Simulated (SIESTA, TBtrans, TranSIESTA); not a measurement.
# Transport through 11 atomic layers of AlAs(001), As-terminated, between Pd(100) leads (relaxed at zero bias, lead layers held), part 3 of 4

Aim: how much does the transmission of 11 atomic layers of AlAs(001), As-terminated, between Pd(100) leads (relaxed at zero bias, lead layers held) hang on the level of theory, and what does each level cost? The current runs along the third cell vector; the first and last atoms are layers of the leads.

SIESTA 5.4.2, TranSIESTA 5.4.2 and TBtrans 5.4.2; PBE, numerical atomic orbitals (DZP), PseudoDojo norm-conserving files converted to PSML; other levels are named step by step (the session's first sound run).

So far. Step 4 (Self-consistent junction, 0 V): The cycle met its tolerances with 286 electrons missing, so this case is not a sound solution and its transmission is not used. The charge balance is the check that shows it. Step 5 (The junction at zero bias, case periodic cell): Counted from each run's Fermi level, the end layer's on-site energies lie 0.012 eV from those of the bulk electrode, a small step on average.

In doubt: a PseudoDojo file used here is known to give poor structures and forces (steps 6, 7, 8, 11), which bears on pressures, cells, forces and phonons.

### 6. T(E) at 0 V

This step: PBE, numerical atomic orbitals (DZP), PseudoDojo norm-conserving files converted to PSML; Hamiltonian of the periodic cell between leads' self-energies (TBtrans 5.4.2).

With the Hamiltonian fixed, the transmission follows on an energy grid along the real axis; no further self-consistency is needed.

TBT.fdf

```
TS.Voltage 0 eV
TBT.HS DEV.TSHS
%block TBT.k
  14 0 0 0.0
  0 14 0 0.0
  0 0 1 0.0
%endblock TBT.k
%block TBT.Contour.line
  from -0.62 eV to 0.62 eV
  delta 0.04 eV
  method mid-rule
%endblock TBT.Contour.line
TBT.T.Bulk true
TBT.DOS.Gf true
TBT.T.Eig 0
TBT.Elecs.Eta 0.0001 eV
%include DEV.fdf
```

Launch:

```sh
> OMP_NUM_THREADS=1 mpirun -n 4 tbtrans TBT.fdf > periodic.tbt0.out
```

Log:

```text
[set-up: chosen lines alone; mixer, timer, moment and ruler lines and repeats of a warning are left out throughout]
                           *  WELCOME TO TBtrans  *
reinit: Reading from file TBT.fdf
reinit: System Label: DEV
tbt: Number of transport k-points = 100
tbt: Electronic temperature (reference)             =  300.0000 K
tbt: No applied bias
tbt:           >> Electrodes <<
tbt: >> Left
tbt:   Chemical shift                               =    0.000000 eV
tbt:   Electronic temperature                       =  300.000000 K
tbt:   Electrode self-energy imaginary Eta          =  0.1000E-03 eV
tbt: >> Right
tbt:   Chemical shift                               =    0.000000 eV
tbt:   Electronic temperature                       =  300.000000 K
tbt:   Electrode self-energy imaginary Eta          =  0.1000E-03 eV
ts:              >> TBtrans contour <<
 Left principal cell is perfect!
 Right principal cell is perfect!
Region (21): [A]-device
  [ 9 -- 29 ]
  [ 1 -- 8 ]
  [ 9 -- 14 ]
  [ 30 -- 37 ]
  [ 23 -- 29 ]
Region (4): [TRI] device region
tbt: [memory] sum of electrode and sparse: 16.098 MB
tbt: Estimated file size of DEV.TBT.nc: 7.933 MB
[...]
Currents (ensure entire Fermi function window):
Left -> Right, V [V] / I [A]:  0.00000     V /  0.00000     A
Left -> Right, V [V] / P [W]:  0.00000     V /  0.00000     W
```

The job ended after 4.3 min (4 MPI ranks of Arm Neoverse V2, shared host; peak memory 0.24 GiB).

Numbers from this step:

```
transmission at the Fermi level : 0.01288
open channels of the lead       : 3.163
conductance                     : 0.01019 G₀
conductance per area            : 5.09e12 S/m²
```

One spin. The transmission by energy, zero at the Fermi level:

```tsv
energy (eV)	transmission
-0.600	0.00646
-0.520	0.00594
-0.440	0.00561
-0.400	0.00636
-0.320	0.00858
-0.240	0.00734
-0.160	0.00944
-0.120	0.0104
-0.040	0.00884
0.000	0.0129
0.040	0.00862
0.120	0.00734
0.160	0.0264
0.240	0.00624
0.320	0.00652
0.400	0.00478
0.440	0.00539
0.520	0.00440
0.600	0.00536
```

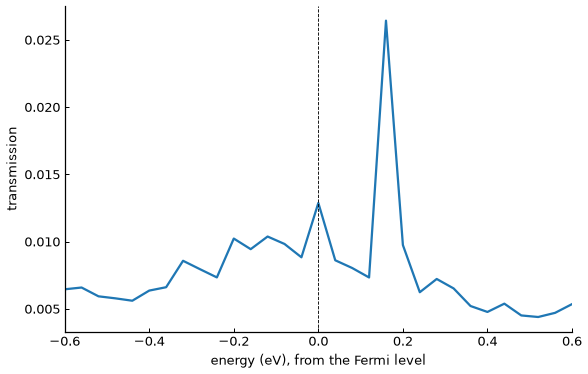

Transmission, plotted against energy.

At the mean Fermi level; k in fractions of b1, b2. Transmission by k, the first 40 of 100 rows:

```tsv
k1	k2	weight	t
-0.4286	0	0.0102	0.01236
-0.3571	0	0.0102	0.008448
-0.2857	0	0.0102	0.01383
-0.2143	0	0.0102	2.01e-4
-0.1429	0	0.0102	0.01317
-0.07143	0	0.0102	0.06888
0	0	0.005102	0.05894
0.5	0	0.005102	0.01478
-0.4286	0.07143	0.0102	0.01171
-0.3571	0.07143	0.0102	0.01004
-0.2857	0.07143	0.0102	0.03697
-0.2143	0.07143	0.0102	0.01848
-0.1429	0.07143	0.0102	0.05954
-0.07143	0.07143	0.0102	0.08395
0	0.07143	0.0102	0.06075
0.07143	0.07143	0.0102	0.08395
0.1429	0.07143	0.0102	0.05954
0.2143	0.07143	0.0102	0.01848
0.2857	0.07143	0.0102	0.03697
0.3571	0.07143	0.0102	0.01004
0.4286	0.07143	0.0102	0.01171
0.5	0.07143	0.0102	0.01538
-0.4286	0.1429	0.0102	1.34e-4
-0.3571	0.1429	0.0102	6.18e-4
-0.2857	0.1429	0.0102	0.001097
-0.2143	0.1429	0.0102	0.004509
-0.1429	0.1429	0.0102	0.007827
-0.07143	0.1429	0.0102	0.02245
0	0.1429	0.0102	0.01374
0.07143	0.1429	0.0102	0.02245
0.1429	0.1429	0.0102	0.007827
0.2143	0.1429	0.0102	0.004509
0.2857	0.1429	0.0102	0.001097
0.3571	0.1429	0.0102	6.18e-4
0.4286	0.1429	0.0102	1.34e-4
0.5	0.1429	0.0102	0.001306
-0.4286	0.2143	0.0102	7.00e-4
-0.3571	0.2143	0.0102	1.96e-4
-0.2857	0.2143	0.0102	0.001531
-0.2143	0.2143	0.0102	0.002164
```

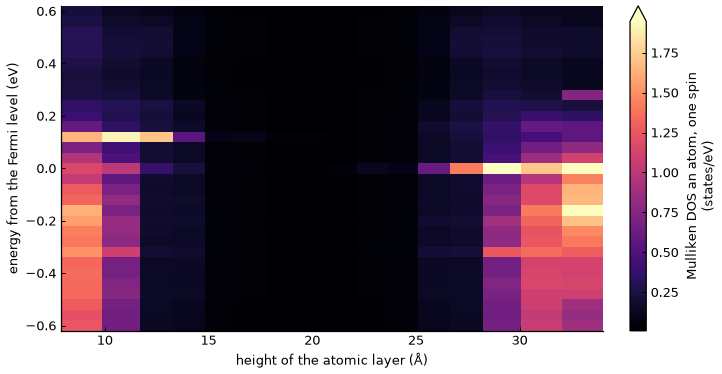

Mulliken DOS an atom, one spin over height of the atomic layer and energy from the Fermi level.

One spin. Table of open channels of the lead by energy, zero at the Fermi level:

```tsv
energy (eV)	open channels of the lead
-0.600	4.65
-0.520	4.45
-0.440	4.55
-0.400	4.77
-0.320	4.73
-0.240	4.61
-0.160	4.95
-0.120	4.61
-0.040	3.65
0.000	3.16
0.040	2.69
0.120	1.98
0.160	1.98
0.240	1.47
0.320	1.19
0.400	1.23
0.440	1.31
0.520	1.31
0.600	1.29
```

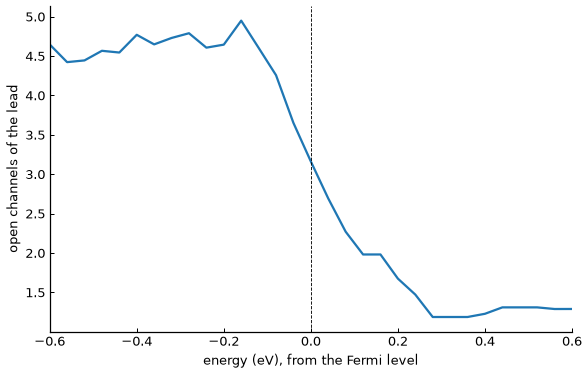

Open channels of the lead, plotted against energy.

One spin; device region. The density of states, device by energy, zero at the Fermi level; read off at these points:

```tsv
energy (eV)	density of states, device (states/eV)
-0.600	9.62
-0.480	10.7
-0.320	14.0
-0.200	13.5
-0.080	11.8
0.000	25.1
0.080	6.73
0.120	12.8
0.200	4.24
0.320	2.34
0.480	2.85
0.600	1.93
```

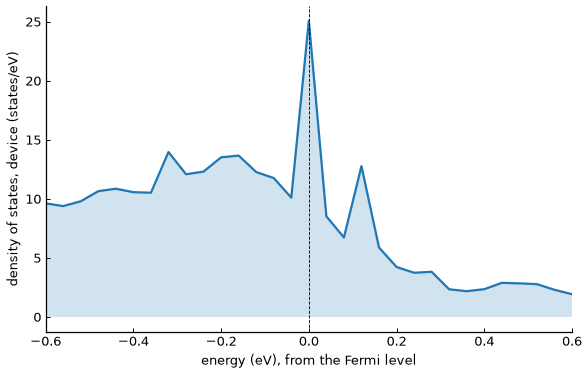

Density of states, device against energy.

The conductance is 0.0102 G0. That is a thermal mean; T at the Fermi level itself gives 0.0129 G0, and T(E) is not smooth near it. By hand: With G0 = 2e²/h = 77.48 µS, G = 0.0102 × 77.48 µS = 0.790 µS, a resistance of 1.27 MΩ a cell. Per area that is a resistance of 0.197 Ω µm². The largest transmission lies at k = (0.50, 0.50), 0.41.

### 7. Self-consistent junction, 0 V, case basis SZP, periodic cell

This step: PBE, numerical atomic orbitals (SZP), PseudoDojo norm-conserving files converted to PSML; periodic run of the junction (SIESTA 5.4.2).

Changed here: basis SZP, periodic cell. A smaller basis is cheaper as a rule and a larger one more complete; the conductance shows what that is worth. The electrode was run again at this level first.

DEV.fdf

```
SystemLabel DEV
NumberOfAtoms 37
NumberOfSpecies 3
%block ChemicalSpeciesLabel
  1 46 Pd
  2 33 As
  3 13 Al
%endblock ChemicalSpeciesLabel
LatticeConstant 1.0 Ang
%block LatticeVectors
  3.940000 0.000000 0.000000
  0.000000 3.940000 0.000000
  0.000000 0.000000 41.895242
%endblock LatticeVectors
AtomicCoordinatesFormat Ang
%block AtomicCoordinatesAndAtomicSpecies
  0.000000 0.000000 0.985000 1
  1.970000 1.970000 0.985000 1
  1.970000 0.000000 2.955000 1
  0.000000 1.970000 2.955000 1
  0.000000 0.000000 4.925000 1
  1.970000 1.970000 4.925000 1
  1.970000 0.000000 6.895000 1
  0.000000 1.970000 6.895000 1
  0.000000 0.000000 8.899337 1
  1.970000 1.970000 8.850899 1
  1.970000 0.000000 10.825568 1
  -0.000000 1.970000 10.942264 1
  -0.000000 0.000000 12.528782 2
  1.970000 0.000000 14.068133 3
  1.970000 1.970000 15.544721 2
  -0.000000 1.970000 17.024191 3
  -0.000000 0.000000 18.494667 2
  1.970000 -0.000000 19.962789 3
  1.970000 1.970000 21.431309 2
  0.000000 1.970000 22.901287 3
  -0.000000 -0.000000 24.380997 2
  1.970000 -0.000000 25.857329 3
  1.970000 1.970000 27.397782 2
  1.970000 -0.000000 29.101665 1
  -0.000000 1.970000 28.984035 1
  -0.000000 0.000000 31.075686 1
  1.970000 1.970000 31.026724 1
  1.970000 0.000000 33.021665 1
  -0.000000 1.970000 33.035964 1
  0.000000 0.000000 35.000242 1
  1.970000 1.970000 35.000242 1
  1.970000 0.000000 36.970242 1
  0.000000 1.970000 36.970242 1
  0.000000 0.000000 38.940242 1
  1.970000 1.970000 38.940242 1
  1.970000 0.000000 40.910242 1
  0.000000 1.970000 40.910242 1
%endblock AtomicCoordinatesAndAtomicSpecies
XC.Functional GGA
XC.Authors PBE
PAO.BasisSize SZP
PAO.EnergyShift 0.01 Ry
PAO.SplitNorm 0.15
Mesh.Cutoff 300 Ry
ElectronicTemperature 300 K
Spin non-polarized
MaxSCFIterations 200
SCF.MustConverge true
SCF.DM.Tolerance 0.0001
SCF.H.Tolerance 0.001 eV
SCF.Mixer.Method Pulay
SCF.Mixer.Weight 0.05
SCF.Mixer.History 10
WriteMullikenPop 1
%block kgrid.MonkhorstPack
  8 0 0 0.0
  0 8 0 0.0
  0 0 2 0.0
%endblock kgrid.MonkhorstPack
%block TS.Elecs
  Left
  Right
%endblock TS.Elecs
%block TS.Elec.Left
  HS ELEC.TSHS
  DM-init bulk
  chemical-potential Left
  semi-inf-direction -A3
  electrode-position 1
  bulk true
  Eta 0.0001 eV
  Out-of-core true
  tbt.Out-of-core false
%endblock TS.Elec.Left
%block TS.Elec.Right
  HS ELEC.TSHS
  DM-init bulk
  chemical-potential Right
  semi-inf-direction +A3
  electrode-position end -1
  bulk true
  Eta 0.0001 eV
  Out-of-core true
  tbt.Out-of-core false
%endblock TS.Elec.Right
%block TS.ChemPots
  Left
  Right
%endblock TS.ChemPots
%block TS.ChemPot.Left
  mu V/2
  contour.eq
    begin
      C-Left
      T-Left
    end
%endblock TS.ChemPot.Left
%block TS.Contour.C-Left
  part circle
  from -110.0 eV + V/2 to -10 kT + V/2
  points 40
  method g-legendre
%endblock TS.Contour.C-Left
%block TS.Contour.T-Left
  part tail
  from prev to inf
  points 10
  method g-fermi
%endblock TS.Contour.T-Left
%block TS.ChemPot.Right
  mu -V/2
  contour.eq
    begin
      C-Right
      T-Right
    end
%endblock TS.ChemPot.Right
%block TS.Contour.C-Right
  part circle
  from -110.0 eV - V/2 to -10 kT - V/2
  points 40
  method g-legendre
%endblock TS.Contour.C-Right
%block TS.Contour.T-Right
  part tail
  from prev to inf
  points 10
  method g-fermi
%endblock TS.Contour.T-Right
TS.Elecs.Neglect.Principal true
TS.Contours.Eq.Pole 2.5 eV
%block TS.Contours.nEq
  neq
%endblock TS.Contours.nEq
%block TS.Contour.nEq.neq
  part line
  from -|V|/2 - 5 kT to |V|/2 + 5 kT
  delta 0.02 eV
  method mid-rule
%endblock TS.Contour.nEq.neq
Diag.ParallelOverK true
SaveElectrostaticPotential true
DM.UseSaveDM true
SolutionMethod diagon
TS.HS.Save true
```

Launch:

```sh
> OMP_NUM_THREADS=1 mpirun -n 4 siesta DEV.fdf > szp.scf0.out
```

Log:

```text
[...]
initatomlists: Number of atoms, orbitals, and projectors:     37   467   666
siesta: k-grid: Number of k-points = 77
Attempting to read DM from file... Failed...
InitMesh: MESH = 48 x 48 x 450 = 1036800
[...]
iscf     Eharris(eV)        E_KS(eV)     FreeEng(eV)     dDmax    Ef(eV) dHmax(eV)
[...]
scf:   32  -113449.605152  -113449.605156  -113449.744217  0.000019 -5.176267  0.002765
   scf:   33  -113449.605152  -113449.605154  -113449.744217  0.000011 -5.176281  0.002293
   scf:   34  -113449.605151  -113449.605153  -113449.744217  0.000014 -5.176273  0.001144
   scf:   35  -113449.605150  -113449.605151  -113449.744217  0.000010 -5.176262  0.000463
[...]
SCF Convergence by DM+H criterion
max |DM_out - DM_in|         :     0.0000097862
max |H_out - H_in|      (eV) :     0.0004631718
SCF cycle converged after 35 iterations
siesta:         Total = -113449.605151
siesta:         Fermi =      -5.176262
Job completed
```

It took 5.6 min on 4 MPI ranks; peak memory 1.5 GiB.

Counted from each run's Fermi level, the end layer's on-site energies lie 0.020 eV from those of the bulk electrode, a small step on average. The largest force on an atom between the electrode layers is 0.54 eV/Å.

### 8. Transmission at zero bias

This step: PBE, numerical atomic orbitals (SZP), PseudoDojo norm-conserving files converted to PSML; Hamiltonian of the periodic cell between leads' self-energies (TBtrans 5.4.2).

TBT.fdf is that of step 6.

Launch:

```sh
> OMP_NUM_THREADS=1 mpirun -n 4 tbtrans TBT.fdf > szp.tbt0.out
```

Log:

```text
[set-up: chosen lines alone; mixer, timer, moment and ruler lines and repeats of a warning are left out throughout]
                           *  WELCOME TO TBtrans  *
reinit: Reading from file TBT.fdf
reinit: System Label: DEV
tbt: Number of transport k-points = 100
tbt: Electronic temperature (reference)             =  300.0000 K
tbt: No applied bias
tbt:           >> Electrodes <<
tbt: >> Left
tbt:   Chemical shift                               =    0.000000 eV
tbt:   Electronic temperature                       =  300.000000 K
[...]
tbt:   Electronic temperature                       =  300.000000 K
tbt:   Electrode self-energy imaginary Eta          =  0.1000E-03 eV
ts:              >> TBtrans contour <<
 Left principal cell is perfect!
 Right principal cell is perfect!
Region (21): [A]-device
  [ 9 -- 29 ]
  [ 1 -- 8 ]
  [ 9 -- 14 ]
  [ 30 -- 37 ]
  [ 23 -- 29 ]
Region (4): [TRI] device region
tbt: [memory] sum of electrode and sparse: 9.910 MB
tbt: Estimated file size of DEV.TBT.nc: 5.567 MB
[...]
Currents (ensure entire Fermi function window):
Left -> Right, V [V] / I [A]:  0.00000     V /  0.00000     A
Left -> Right, V [V] / P [W]:  0.00000     V /  0.00000     W
```

It took 87 s on 4 MPI ranks; peak memory 0.21 GiB.

One spin. The transmission by energy, zero at the Fermi level:

```tsv
energy (eV)	transmission
-0.600	0.00707
-0.520	0.00667
-0.400	0.00662
-0.320	0.00864
-0.240	0.00797
-0.200	0.0102
-0.120	0.0109
-0.040	0.00988
0.000	0.0112
0.040	0.0102
0.120	0.0141
0.240	0.00560
0.320	0.00686
0.400	0.00437
0.520	0.00368
0.600	0.00352
```

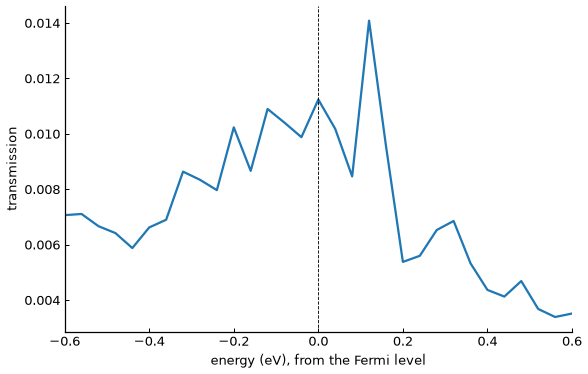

Transmission, plotted against energy.

The conductance is 0.0104 G0, 2.2 % over that of the case periodic cell. Per area that is a resistance of 0.192 Ω µm².

### 9. The junction at zero bias, case functional LDA, periodic cell

This step: LDA, numerical atomic orbitals (DZP), PseudoDojo norm-conserving files converted to PSML; periodic run of the junction (SIESTA 5.4.2).

Changed here: functional LDA, periodic cell. The functional moves the levels of the channel against the Fermi level. The electrode was run again at this level first.

Edit DEV.fdf of step 7 so:

```diff
@@ -54,5 +54,5 @@
 %endblock AtomicCoordinatesAndAtomicSpecies
-XC.Functional GGA
-XC.Authors PBE
-PAO.BasisSize SZP
+XC.Functional LDA
+XC.Authors PW92
+PAO.BasisSize DZP
 PAO.EnergyShift 0.01 Ry
@@ -87,3 +87,3 @@
   Eta 0.0001 eV
-  Out-of-core true
+  Out-of-core false
   tbt.Out-of-core false
@@ -98,3 +98,3 @@
   Eta 0.0001 eV
-  Out-of-core true
+  Out-of-core false
   tbt.Out-of-core false
```

Launch:

```sh
> OMP_NUM_THREADS=1 mpirun -n 4 siesta DEV.fdf > lda.scf0.out
```

Log:

```text
[...]
initatomlists: Number of atoms, orbitals, and projectors:     37   667   666
siesta: k-grid: Number of k-points = 77
Attempting to read DM from file... Failed...
InitMesh: MESH = 48 x 48 x 450 = 1036800
[...]
iscf     Eharris(eV)        E_KS(eV)     FreeEng(eV)     dDmax    Ef(eV) dHmax(eV)
[...]
scf:   34  -113078.091736  -113078.091726  -113078.227653  0.000026 -5.080090  0.003600
   scf:   35  -113078.091737  -113078.091732  -113078.227654  0.000051 -5.080044  0.002705
   scf:   36  -113078.091745  -113078.091738  -113078.227654  0.000022 -5.080045  0.001129
   scf:   37  -113078.091738  -113078.091738  -113078.227654  0.000007 -5.080042  0.000368
[...]
SCF Convergence by DM+H criterion
max |DM_out - DM_in|         :     0.0000072304
max |H_out - H_in|      (eV) :     0.0003677807
SCF cycle converged after 37 iterations
siesta:         Total = -113078.091738
siesta:         Fermi =      -5.080042
Job completed
```

Run time: 14 min. Hardware: 4 MPI ranks; peak memory 1.7 GiB.

Counted from each run's Fermi level, the end layer's on-site energies lie 0.012 eV from those of the bulk electrode, a small step on average. The largest force on an atom between the electrode layers is 0.55 eV/Å.

### 10. Transmission at zero bias

This step: LDA, numerical atomic orbitals (DZP), PseudoDojo norm-conserving files converted to PSML; Hamiltonian of the periodic cell between leads' self-energies (TBtrans 5.4.2).

TBT.fdf is that of step 8.

Launch:

```sh
> OMP_NUM_THREADS=1 mpirun -n 4 tbtrans TBT.fdf > lda.tbt0.out
```

Log:

```text
[set-up: chosen lines alone; mixer, timer, moment and ruler lines and repeats of a warning are left out throughout]
                           *  WELCOME TO TBtrans  *
reinit: Reading from file TBT.fdf
reinit: System Label: DEV
tbt: Number of transport k-points = 100
tbt: Electronic temperature (reference)             =  300.0000 K
tbt: No applied bias
tbt:           >> Electrodes <<
tbt: >> Left
tbt:   Chemical shift                               =    0.000000 eV
tbt:   Electronic temperature                       =  300.000000 K
[...]
tbt:   Electronic temperature                       =  300.000000 K
tbt:   Electrode self-energy imaginary Eta          =  0.1000E-03 eV
ts:              >> TBtrans contour <<
 Left principal cell is perfect!
 Right principal cell is perfect!
Region (21): [A]-device
  [ 9 -- 29 ]
  [ 1 -- 8 ]
  [ 9 -- 14 ]
  [ 30 -- 37 ]
  [ 23 -- 29 ]
Region (4): [TRI] device region
tbt: [memory] sum of electrode and sparse: 15.651 MB
tbt: Estimated file size of DEV.TBT.nc: 7.933 MB
[...]
Currents (ensure entire Fermi function window):
Left -> Right, V [V] / I [A]:  0.00000     V /  0.00000     A
Left -> Right, V [V] / P [W]:  0.00000     V /  0.00000     W
```

It took 4.2 min on 4 MPI ranks; peak memory 0.24 GiB.

One spin. The transmission by energy, zero at the Fermi level:

```tsv
energy (eV)	transmission
-0.600	0.00734
-0.520	0.00661
-0.400	0.00745
-0.320	0.0103
-0.240	0.00885
-0.200	0.0118
-0.120	0.0113
-0.040	0.0106
0.000	0.0130
0.040	0.00997
0.120	0.00953
0.160	0.0212
0.240	0.00775
0.280	0.00904
0.320	0.00770
0.400	0.00628
0.520	0.00619
0.600	0.00750
```

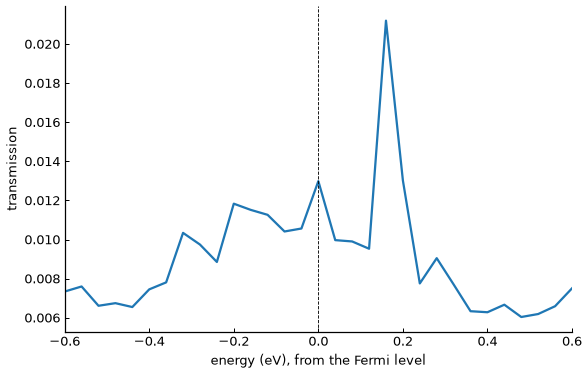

Transmission against energy.

The conductance is 0.0112 G0, 10 % over that of the case periodic cell. That is a thermal mean; T at the Fermi level itself gives 0.0130 G0, and T(E) is not smooth near it. Per area that is a resistance of 0.179 Ω µm².

### 11. The junction at zero bias

This step: PBE, numerical atomic orbitals (DZP), PseudoDojo norm-conserving files converted to PSML; periodic run of the junction (SIESTA 5.4.2).

 The transverse mesh named in this case acts in the transmission step alone.

Edit DEV.fdf of step 9 so:

```diff
@@ -54,4 +54,4 @@
 %endblock AtomicCoordinatesAndAtomicSpecies
-XC.Functional LDA
-XC.Authors PW92
+XC.Functional GGA
+XC.Authors PBE
 PAO.BasisSize DZP
```

Launch:

```sh
> OMP_NUM_THREADS=1 mpirun -n 4 siesta DEV.fdf > dense.scf0.out
```

Log:

```text
[...]
initatomlists: Number of atoms, orbitals, and projectors:     37   667   666
siesta: k-grid: Number of k-points = 77
Attempting to read DM from file... Failed...
InitMesh: MESH = 48 x 48 x 450 = 1036800
[...]
iscf     Eharris(eV)        E_KS(eV)     FreeEng(eV)     dDmax    Ef(eV) dHmax(eV)
[...]
scf:   32  -113461.762918  -113461.762920  -113461.894895  0.000018 -4.876827  0.001482
   scf:   33  -113461.762917  -113461.762919  -113461.894896  0.000010 -4.876817  0.001081
   scf:   34  -113461.762920  -113461.762919  -113461.894896  0.000014 -4.876823  0.001591
   scf:   35  -113461.762917  -113461.762918  -113461.894896  0.000005 -4.876820  0.000407
[...]
SCF Convergence by DM+H criterion
max |DM_out - DM_in|         :     0.0000049860
max |H_out - H_in|      (eV) :     0.0004071587
SCF cycle converged after 35 iterations
siesta:         Total = -113461.762918
siesta:         Fermi =      -4.876820
Job completed
```

Elapsed: 13 min, on 4 MPI ranks; peak memory 1.8 GiB.

Counted from each run's Fermi level, the end layer's on-site energies lie 0.012 eV from those of the bulk electrode, a small step on average.

(Part 3 of 4 ends here.)

[Logs are printed without paths, hosts, clocks, repeated set-up lines and the standing remarks that a program may print on its own settings, such as how far it seeks lower states.]

[Hosts, paths, dates, database ids (printed as entryN), source tags and the programs' standing remarks are cut or masked in the printed files.]

[The hand estimate by Mott's formula is printed only where it lies within 25 % of the full integral.]
